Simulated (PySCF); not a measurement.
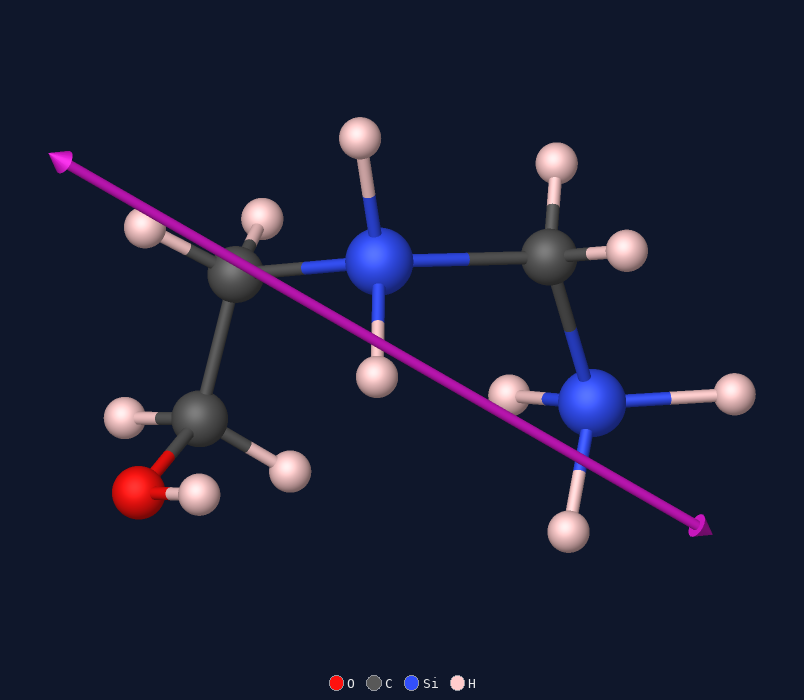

The double arrow shows the direction of the transition dipole to excited singlet state 7 (its length means nothing). Computed geometry: GFN2-xTB optimisation. No frequency run is at hand to confirm it as a minimum. Level of theory: TDDFT CAM-B3LYP/def2-SVPD, vertical, gas phase, core orbitals frozen in the response (PySCF 2.14.0).

### Where does the transition lie, and how strong is it?

8.43 eV (147 nm), oscillator strength 0.12, of mixed character, with the largest part HOMO−2 → LUMO+1 (weight 0.40); transition dipole 1.93 D.

The geometry is semi-empirical. Around Si such bond lengths and angles can be off by a tenth of an ångström or more and by several degrees, and values that hang on the shape move with them.

Cost: the TDDFT CAM-B3LYP/def2-SVPD run behind this (18 atoms in its input) took 97 s (wall time) on one thread of Arm Neoverse N1, with a peak memory of 0.97 GiB. The host was shared, so the time is rough.
